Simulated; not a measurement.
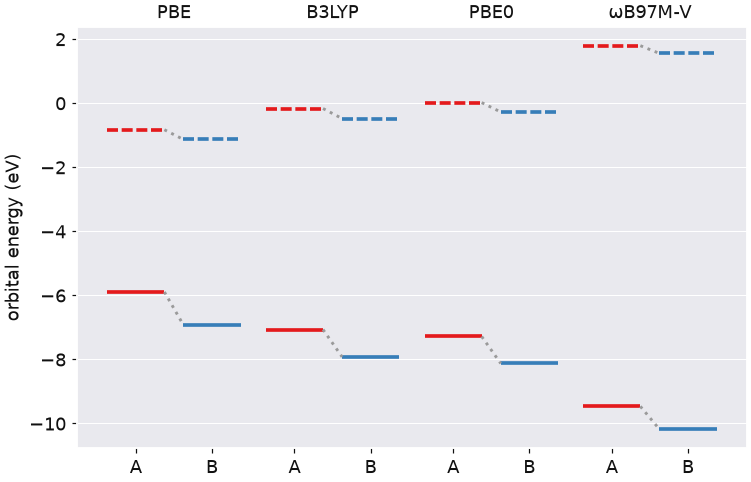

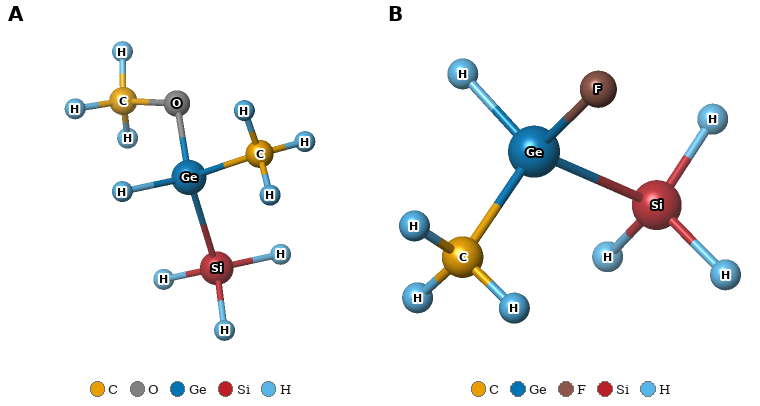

One change: A, C₂H₁₀GeOSi (SMILES C[O][Ge@H]([CH3])[SiH3]), becomes B, CH₇FGeSi (SMILES [CH3][Ge@@H]([F])[SiH3]). CH₃O (bound through O) on Ge is replaced by F. HOMO (solid) and LUMO (dashed) computed in def2-TZVPP at PBE0-D4/def2-TZVP geometries, both minima by their frequencies, gas phase. Empty levels above zero depend strongly on the basis.

### What does the change do to HOMO and LUMO?

PBE: the HOMO falls by 1.03 eV, the LUMO falls by 0.30 eV, and the separation goes from 5.06 to 5.79 eV. B3LYP: the HOMO falls by 0.85 eV, the LUMO falls by 0.31 eV, and the separation goes from 6.90 to 7.44 eV. PBE0: the HOMO falls by 0.84 eV, the LUMO falls by 0.29 eV, and the separation goes from 7.30 to 7.85 eV. ωB97M-V: the HOMO falls by 0.71 eV, the LUMO falls by 0.24 eV, and the separation goes from 11.26 to 11.73 eV.

### Do the functionals agree on the effect?

They agree on the direction for both levels; the HOMO shift lies between −1.03 and −0.71 eV and the LUMO shift between −0.31 and −0.24 eV, while the separations themselves differ by up to 6.2 eV between functionals.

Known limits of this run: one conformer of each flexible molecule.
